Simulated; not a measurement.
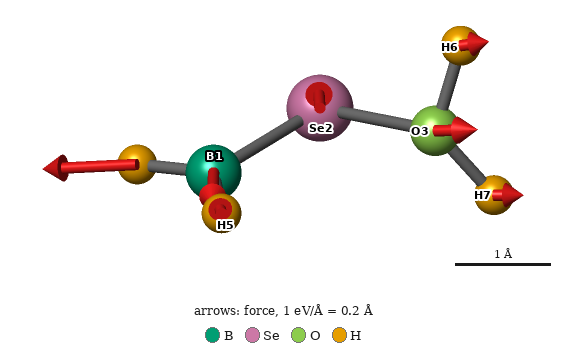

Starting geometry of BH4SeO (charge +1) with the computed forces as red arrows. Style: ball-and-stick. Shown from a free direction.

These are results of an electronic-structure code, RKS PBE-D4/def2-SVP, not measurements.

Input file:
```yaml
crystal:
  periodic: [false, false, false]
  atoms:
    - {symbol: B, position_ang: [-1.063230, 0.244373, -0.532147]}
    - {symbol: Se, position_ang: [0.579822, -0.023779, -1.067841]}
    - {symbol: O, position_ang: [0.902427, -0.230696, 0.730235]}
    - {symbol: H, position_ang: [-1.385140, 0.387668, -1.546214]}
    - {symbol: H, position_ang: [-1.658473, 0.265817, 0.597637]}
    - {symbol: H, position_ang: [1.469727, 0.519147, 0.978262]}
    - {symbol: H, position_ang: [1.154866, -1.162529, 0.840068]}
basis:
  gaussian: {orbitals: def2-SVP}
total_charge: 1
hamiltonian: {xc: pbe, dispersion: d4}
relax: {f_tol: 0.03, max_steps: 250}
```

Launched with:
```bash
dft run in.yaml --threads 2 --pin off --events-out ev --progress --plain --max-ram 4352MiB
```

What follows when this structure is relaxed?

It isn't relaxed: the largest force vector, on H4, is 5.51 eV/Å. The final displacements follow the starting forces only in part (cosine between the two patterns 0.44). H5 moves most after the best rigid fit: 0.56 Å. Largest moves by element: H 0.56 Å, O 0.39 Å, B 0.34 Å, Se 0.21 Å. Some distances before and after: Se2–O3 1.838 → 2.083 Å, B1–H4 1.074 → 1.243 Å, B1–Se2 1.749 → 1.841 Å, B1–H5 1.277 → 1.204 Å. Bond angles that change, for instance: B1–Se2–O3 83.3° → 104.4°, H6–O3–H7 124.0° → 107.4°, H4–B1–H5 133.9° → 126.3°. The energy falls by 45.6 kcal/mol in 11 accepted moves (12 points after the start). Largest force component: 4.4 eV/Å at the start, 0.017 eV/Å at the end. The line search rejected the trial step at point 10 of the run, counted from 0.

Timing: the run behind this (7 atoms in its input) took 17 s (wall time) on 2 threads of AMD EPYC 7R43. The host was shared with other jobs. The program was a development build.
